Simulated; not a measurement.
# Work function of Ag(531)

A slab of Ag(531) between vacuum on both sides (PBE, 12 × 12 k-points in the plane). The curve is the electrostatic potential energy of an electron, averaged over planes parallel to the surface; zero is the Fermi level.

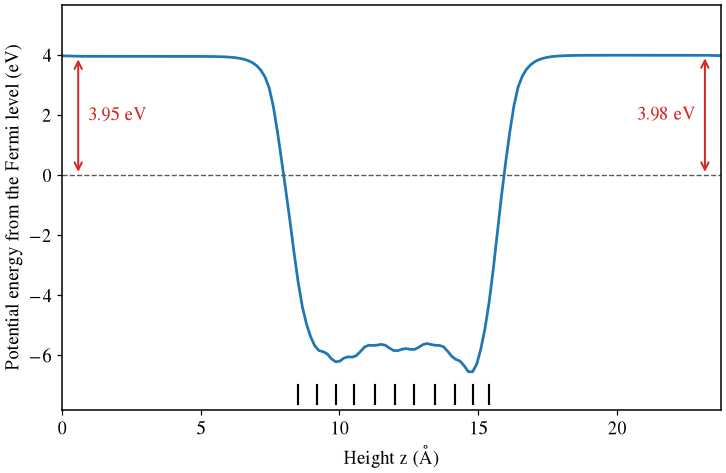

Away from the slab the potential is flat, and its height above the Fermi level is the work function: 3.98 eV on the upper face and 3.95 eV on the lower one. The difference of 0.03 eV is the step that the slab's dipole makes between its two sides. The ticks at the foot mark the 11 atomic layers, 6.9 Å from the first to the last. Near the lower face the layers keep the bulk's spacing, near the upper one they are relaxed. Near the atoms the curve depends on how their cores are smoothed; only its flat parts count here.

Unless a measurement is named, the values are calculated.

Run time: 2.1 min on 4 threads of Intel Xeon Platinum 8559C (Emerald Rapids), shared host (SCF and DOS, PBE, Ag, 11 atoms, k-mesh 12×12×1, cutoff 420 eV).
